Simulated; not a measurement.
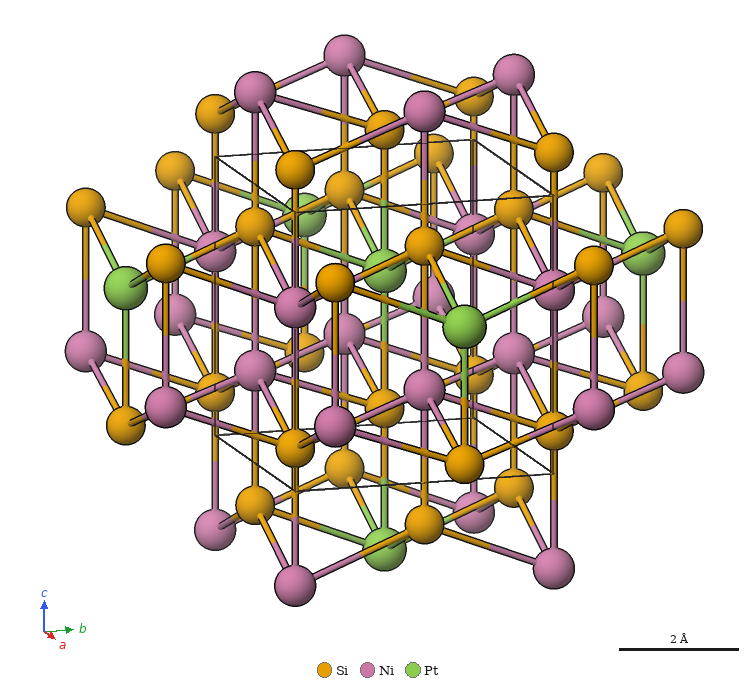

Drawn in the ball-and-stick manner and seen slightly off an axis. The parallelepiped is the conventional unit cell. Every bond is drawn to its end, so some atoms lie outside the box.

Si4Ni3Pt, space group P4mm (No. 99), a = 4.576 Å, b = 4.576 Å, c = 4.819 Å, α = 90.00°, β = 90.00°, γ = 90.00°. The structure was taken from a structure type filled with these elements by a generator (whether the compound takes this form wasn't checked). Earlier steps of the study, as a rule a relaxation of our own, may have changed the cell and positions, so they can lie some per cent off the listed ones. It was the input of a calculation with the program.

This one geometry was computed with an electronic-structure code (DFT, plane waves, PAW) at three levels of theory: PBEsol, PBE and r2SCAN.

Which level gives the highest pressure at this volume, and what does that say about its equilibrium volume?

Answer. Highest: PBE (0.0 GPa), which points to the largest equilibrium volume. Lowest, with the smallest volume: PBEsol (-6.1 GPa). Levels within 0.5 GPa of each other can't be told apart.

How does the band gap change with the level of theory?

Answer. All levels give a metal.

Collect the results in a table.

Answer.
| level | cutoff (eV) | k-mesh of the run's cell | gap (eV) | pressure (GPa) |
| --- | --- | --- | --- | --- |
| PBEsol | 420 | 8×8×8 | metal | -6.1 |
| PBE | 420 | 8×8×8 | metal | 0.0 |
| r2SCAN | 500 | 8×8×8 | metal | -5.1 |

Gaps are taken on the k-mesh, the band path or extra points of each run.

Wall time of the runs with 8 atoms in the input: PBE single point, 1.8 min; PBEsol single point, 2 min; r2SCAN single point, 2.7 min. They ran on 4 threads of Intel Xeon at 2.5 GHz (Skylake/Cascade Lake). Launch command: `dft run input.yaml --threads 4 --pin off --max-ram 8192MiB --backend cpu --events-out ev --progress --plain --runs-dir out`. Each time covers all that its run computed. The hosts were shared with other jobs. The program was a development build.
